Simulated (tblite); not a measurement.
C$_{16}$H$_{10}$: geometry relaxation

C$_{16}$H$_{10}$ (fluoranthene), SMILES c1ccc2c(c1)-c1cccc3cccc-2c13, computed with GFN2-xTB geometry optimisation, gas phase (tblite 0.8.0).

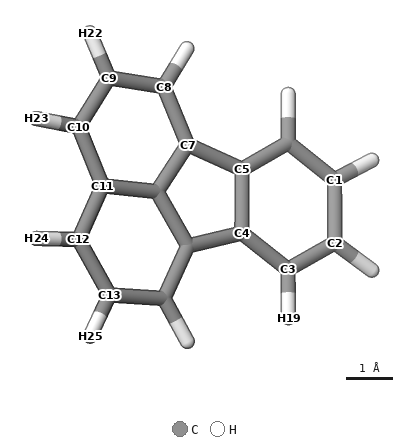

The input geometry (stick view, seen at a tilt; atoms are numbered from 1 in the order of the input).

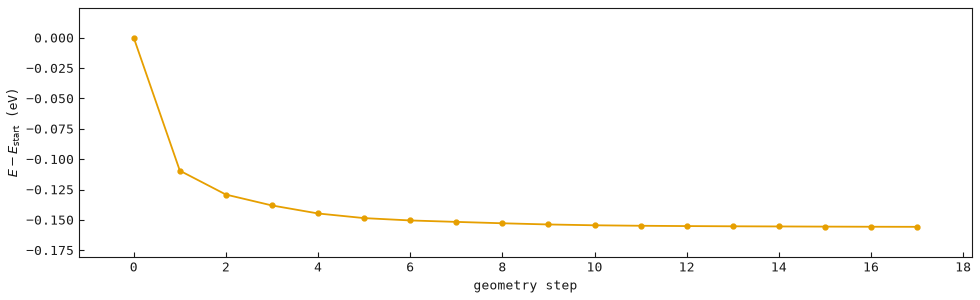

Progress of the relaxation, step by step (steps are counted from 0).

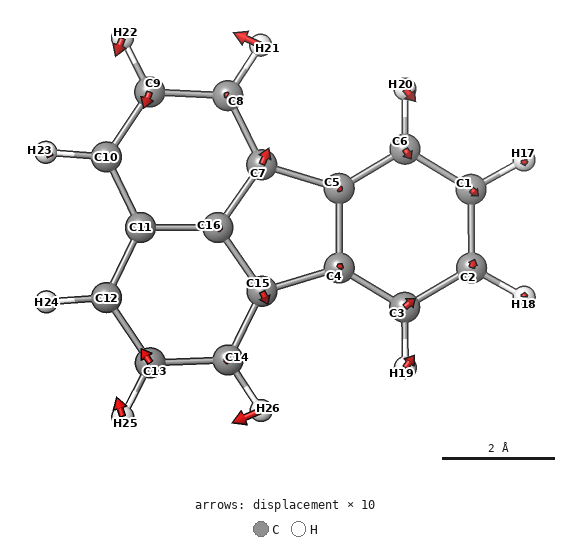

The starting structure with the displacements as red arrows, magnified 10 times (ball-and-stick view, seen on its broad side). The two geometries are laid on each other by the best rigid fit. H26 moves most after the best rigid fit: 0.059 Å. By element the largest moves are H 0.059 Å, C 0.035 Å. Among the contacts that change: C12–C13 1.413 → 1.374 Å, C7–C16 1.383 → 1.413 Å, C1–C2 1.415 → 1.385 Å, C15–C16 1.394 → 1.413 Å. Among the angles that change: C5–C7–C8 133.0° → 135.8°, C5–C7–C16 108.1° → 105.9°. After 17 geometry steps the energy has fallen by 0.156 eV. Largest force component: 1.6 eV/Å at the start, 0.01 eV/Å at the end. (Atoms are counted from 1 in the order of the input.)

The input that produced these results follows, with the program's output.

Input
```
{"job": {"kind": "relax", "xc": "GFN2-xTB", "basis": "xTB"}, "charge": 0, "multiplicity": 1}
C     -3.650400    -0.625900     0.014900
C     -3.608400     0.659700    -0.574000
C     -2.380000     1.306200    -0.774700
C     -1.231600     0.657700    -0.396400
C     -1.282500    -0.643100     0.203100
C     -2.489900    -1.286800     0.403500
C      0.092300    -1.035000     0.478700
C      0.656900    -2.166900     1.044100
C      2.055700    -2.231800     1.173000
C      2.876200    -1.167100     0.748500
C      2.309500    -0.011700     0.173200
C      2.966600     1.137700    -0.303400
C      2.223200     2.211000    -0.843900
C      0.825000     2.162300    -0.933300
C      0.171000     1.040600    -0.461700
C      0.920900    -0.003600     0.076300
H     -4.619300    -1.103000     0.166600
H     -4.532700     1.143100    -0.860800
H     -2.353800     2.296100    -1.222600
H     -2.528900    -2.271300     0.857300
H      0.033300    -2.992600     1.377500
H      2.509000    -3.112800     1.612300
H      3.960200    -1.241100     0.869300
H      4.048500     1.204900    -0.256800
H      2.752900     3.092900    -1.212500
H      0.263700     2.994100    -1.350300
```

The first line tells a small driver script what to run in tblite; the rest is the geometry in Å.

Command:
```bash
OMP_NUM_THREADS=1 python <driver script> task.json out
```

The program's output
```
step      E/eV     max force
  0   -1070.84582    1.896
  1   -1070.95531    0.466
  2   -1070.97498    0.268
  3   -1070.98395    0.199
  4   -1070.99055    0.163
  5   -1070.99437    0.127
  6   -1070.99629    0.094
  7   -1070.99748    0.065
  8   -1070.99862    0.077
  9   -1070.99960    0.075
 10   -1071.00028    0.042
 11   -1071.00067    0.038
 12   -1071.00093    0.032
 13   -1071.00111    0.031
 14   -1071.00124    0.030
 15   -1071.00137    0.026
 16   -1071.00148    0.025
 17   -1071.00155    0.012
```

Trajectory as extended XYZ (Å, eV, eV/Å), 4 of the 18 frames kept, from step=0 to step=17
```
26
Properties=species:S:1:pos:R:3:forces:R:3 step=0 energy=-1070.84582
C    -3.6504   -0.6259    0.0149   -0.2440   0.8330  -0.4040
C    -3.6084    0.6597   -0.5740    0.4720  -0.8560   0.4660
C    -2.3800    1.3062   -0.7747   -0.8320  -0.0230  -0.0780
C    -1.2316    0.6577   -0.3964    0.1840  -0.6400   0.3780
C    -1.2825   -0.6431    0.2031   -0.0520   0.4120  -0.2830
C    -2.4899   -1.2868    0.4035    0.0420   0.2250  -0.0610
C     0.0923   -1.0350    0.4787   -0.4560  -1.6490   0.8160
C     0.6569   -2.1669    1.0441   -0.1110   0.0830  -0.0910
C     2.0557   -2.2318    1.1730    0.5640   1.1530  -0.4480
C     2.8762   -1.1671    0.7485   -0.2520  -1.1370   0.4840
C     2.3095   -0.0117    0.1732    0.3150  -0.0590   0.1140
C     2.9666    1.1377   -0.3034   -0.4650   1.2720  -0.6000
C     2.2232    2.2110   -0.8439    0.8840  -0.9710   0.4390
C     0.8250    2.1623   -0.9333   -0.2200  -0.0310   0.0800
C     0.1710    1.0406   -0.4617   -0.1430   1.2010  -0.5920
C     0.9209   -0.0036    0.0763    0.3570   0.3040  -0.2030
H    -4.6193   -1.1030    0.1666    0.2950   0.1570  -0.0650
H    -4.5327    1.1431   -0.8608    0.1030  -0.0560   0.0270
H    -2.3538    2.2961   -1.2226    0.0130  -0.2020   0.0850
H    -2.5289   -2.2713    0.8573   -0.0320   0.1550  -0.0810
H     0.0333   -2.9926    1.3775    0.1900   0.1320  -0.0520
H     2.5090   -3.1128    1.6123   -0.0430   0.1550  -0.0730
H     3.9602   -1.2411    0.8693   -0.4070   0.0100  -0.0550
H     4.0485    1.2049   -0.2568   -0.1700   0.0080  -0.0130
H     2.7529    3.0929   -1.2125   -0.1870  -0.3640   0.1670
H     0.2637    2.9941   -1.3503    0.1950  -0.1150   0.0440
26
Properties=species:S:1:pos:R:3:forces:R:3 step=6 energy=-1070.99629
C    -3.6537   -0.6134    0.0098   -0.0240  -0.0160   0.0120
C    -3.6047    0.6449   -0.5638   -0.0320   0.0260  -0.0160
C    -2.3932    1.2898   -0.7691    0.0160   0.0230   0.0010
C    -1.2321    0.6507   -0.3891   -0.0170   0.0020  -0.0150
C    -1.2819   -0.6386    0.1968   -0.0130  -0.0010   0.0230
C    -2.4922   -1.2671    0.3968   -0.0160  -0.0240   0.0050
C     0.0811   -1.0597    0.4937   -0.0130  -0.0160  -0.0220
C     0.6596   -2.1718    1.0447   -0.0250   0.0120   0.0040
C     2.0624   -2.2039    1.1637   -0.0220  -0.0370   0.0120
C     2.8709   -1.1724    0.7510    0.0230  -0.0110   0.0170
C     2.3065   -0.0093    0.1762    0.0180  -0.0120  -0.0070
C     2.9612    1.1476   -0.3072    0.0220   0.0150  -0.0070
C     2.2329    2.1858   -0.8366   -0.0120   0.0390  -0.0030
C     0.8276    2.1668   -0.9293   -0.0030  -0.0020  -0.0200
C     0.1637    1.0599   -0.4732   -0.0150   0.0090  -0.0010
C     0.9164   -0.0039    0.0694    0.0220   0.0090   0.0170
H    -4.6085   -1.0916    0.1603   -0.0620  -0.0330   0.0070
H    -4.5216    1.1320   -0.8555   -0.0620   0.0290  -0.0170
H    -2.3602    2.2720   -1.2136   -0.0180   0.0500  -0.0300
H    -2.5359   -2.2468    0.8447   -0.0210  -0.0690   0.0280
H     0.0587   -3.0034    1.3831    0.0800  -0.0430   0.0210
H     2.5080   -3.0868    1.6005    0.0520   0.0200  -0.0030
H     3.9429   -1.2486    0.8686   -0.0040   0.0210  -0.0170
H     4.0392    1.2136   -0.2607   -0.0070  -0.0140   0.0110
H     2.7482    3.0642   -1.1990    0.0460  -0.0150   0.0030
H     0.2920    3.0036   -1.3541    0.0860   0.0380  -0.0040
26
Properties=species:S:1:pos:R:3:forces:R:3 step=11 energy=-1071.00067
C    -3.6610   -0.6138    0.0106   -0.0030   0.0070  -0.0060
C    -3.6117    0.6464   -0.5642    0.0010  -0.0120   0.0080
C    -2.3985    1.2920   -0.7692   -0.0080  -0.0030  -0.0040
C    -1.2366    0.6511   -0.3900    0.0060  -0.0040   0.0100
C    -1.2873   -0.6393    0.1986    0.0050   0.0060  -0.0130
C    -2.4988   -1.2697    0.3978    0.0050   0.0080  -0.0010
C     0.0784   -1.0621    0.4923   -0.0130  -0.0010   0.0170
C     0.6605   -2.1729    1.0461    0.0140   0.0030  -0.0070
C     2.0633   -2.2027    1.1638    0.0340   0.0140  -0.0030
C     2.8710   -1.1711    0.7514    0.0080   0.0140  -0.0150
C     2.3060   -0.0097    0.1755   -0.0380   0.0030   0.0020
C     2.9620    1.1467   -0.3066    0.0030  -0.0120   0.0080
C     2.2351    2.1855   -0.8350    0.0290  -0.0170  -0.0010
C     0.8306    2.1676   -0.9314    0.0020  -0.0040   0.0120
C     0.1615    1.0618   -0.4742   -0.0160  -0.0010  -0.0030
C     0.9146   -0.0035    0.0701   -0.0280   0.0010  -0.0110
H    -4.6168   -1.0943    0.1597   -0.0120   0.0030  -0.0020
H    -4.5297    1.1345   -0.8571   -0.0100  -0.0020   0.0020
H    -2.3658    2.2750   -1.2172   -0.0150  -0.0160   0.0060
H    -2.5424   -2.2522    0.8459   -0.0170   0.0190  -0.0110
H     0.0791   -3.0162    1.3894   -0.0080   0.0110  -0.0060
H     2.5193   -3.0801    1.5991    0.0090  -0.0240   0.0150
H     3.9425   -1.2461    0.8655    0.0230   0.0150  -0.0050
H     4.0391    1.2125   -0.2588    0.0220  -0.0200   0.0140
H     2.7586    3.0585   -1.1970    0.0150   0.0220  -0.0080
H     0.3145    3.0159   -1.3571   -0.0060  -0.0100   0.0020
26
Properties=species:S:1:pos:R:3:forces:R:3 step=17 energy=-1071.00155
C    -3.6646   -0.6137    0.0102   -0.0010   0.0020  -0.0020
C    -3.6153    0.6462   -0.5641   -0.0040  -0.0030   0.0010
C    -2.4013    1.2905   -0.7691   -0.0090   0.0030  -0.0020
C    -1.2381    0.6515   -0.3897   -0.0050   0.0020   0.0010
C    -1.2885   -0.6394    0.1986   -0.0050   0.0000  -0.0020
C    -2.5013   -1.2680    0.3968   -0.0100  -0.0050   0.0030
C     0.0774   -1.0625    0.4936    0.0040   0.0000   0.0000
C     0.6646   -2.1719    1.0456    0.0040  -0.0010   0.0000
C     2.0683   -2.2022    1.1636   -0.0010   0.0060  -0.0010
C     2.8733   -1.1692    0.7496    0.0020   0.0050  -0.0020
C     2.3030   -0.0096    0.1753    0.0080  -0.0020   0.0020
C     2.9636    1.1446   -0.3052    0.0020  -0.0050   0.0010
C     2.2394    2.1844   -0.8353    0.0010  -0.0060   0.0080
C     0.8338    2.1667   -0.9302    0.0050   0.0040  -0.0050
C     0.1602    1.0627   -0.4746    0.0060  -0.0050   0.0040
C     0.9118   -0.0034    0.0696    0.0100  -0.0010   0.0010
H    -4.6212   -1.0939    0.1590    0.0100   0.0020   0.0000
H    -4.5340    1.1341   -0.8566    0.0080  -0.0010   0.0020
H    -2.3717    2.2729   -1.2173    0.0010   0.0030  -0.0020
H    -2.5485   -2.2502    0.8441    0.0010  -0.0030   0.0010
H     0.0832   -3.0150    1.3888   -0.0060  -0.0030   0.0020
H     2.5236   -3.0804    1.6006   -0.0030   0.0100  -0.0060
H     3.9461   -1.2382    0.8614   -0.0040   0.0060  -0.0040
H     4.0416    1.2041   -0.2534   -0.0030  -0.0050   0.0020
H     2.7633    3.0585   -1.1969   -0.0040  -0.0080   0.0020
H     0.3187    3.0149   -1.3565   -0.0080   0.0040  -0.0030
```

Key numbers

```csv
quantity,value
outcome,converged
total energy,−1071.0015 eV
HOMO,−10.27 eV
LUMO,−7.67 eV
point group,C2v
dipole moment,0.36 D
hardware,"1 CPU thread, shared host"
peak memory,0.18 GiB
```

The GFN2-xTB geometry optimisation behind this (26 atoms in its input) took 0.19 s (wall time) on one thread of Arm Neoverse V2. The machine was shared with other jobs.
